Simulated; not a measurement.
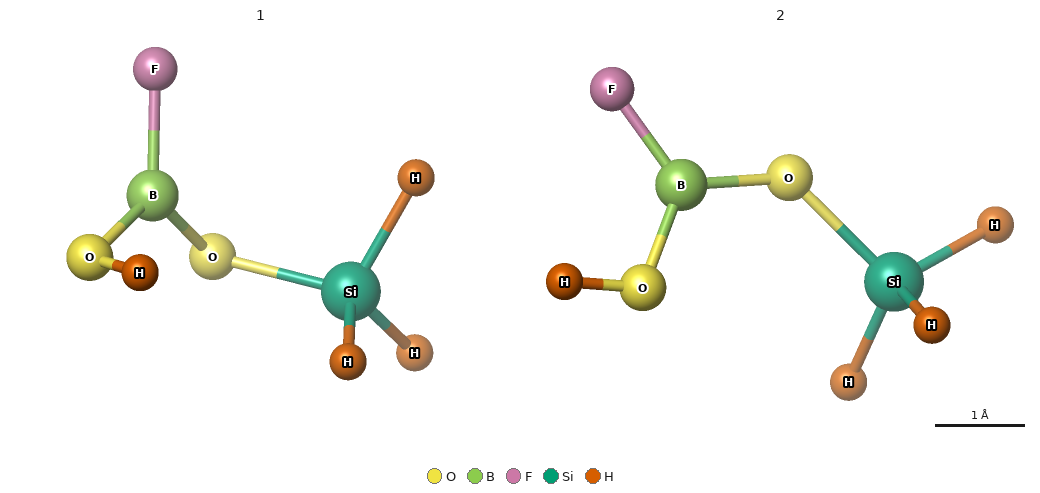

Two geometries of BSiH4O2F, drawn at one scale. One is the start of a relaxation, the other its converged end. A ball-and-stick model, seen at a tilt.

Computed with an electronic-structure code, RKS r2SCANh/def2-SVP. Settings: no spin polarisation; force threshold 0.02 eV/Å; at most 50 steps.

**Which geometry has the lower energy?**

Structure 2 is the relaxed one. The run was meant to prepare an end point of a later path (hydrogen shift) calculation, from a guessed geometry; whether the relaxed structure still is that end point isn't judged here. The energy falls by 134.1 kJ/mol in 23 accepted moves (27 points after the start). Largest force component: 3.6 eV/Å at the start, 0.0054 eV/Å at the end. The line search rejected the trial steps at points 6, 11, 22, 23 of the run, counted from 0. An O atom moves most after the best rigid fit: 1.34 Å. Largest moves by element: O 1.34 Å, H 1.24 Å, F 0.78 Å, Si 0.29 Å, B 0.27 Å. Some distances before and after: B–O 1.478 → 1.349 Å, B–F 1.426 → 1.334 Å, B–O 1.427 → 1.356 Å, H–Si 1.458 → 1.488 Å. Among the angles between lasting bonds that change: B–O–Si 107.0° → 129.6°, B–O–H 109.8° → 113.1°, H–Si–H 107.2° → 109.9°. Among other motions, groups turn about O–Si by about 115°, B–O by about 90°, B–O by about 85°. The run took 79 s on 2 threads of Arm Neoverse V2, on a shared host, peak memory 0.2 GiB.
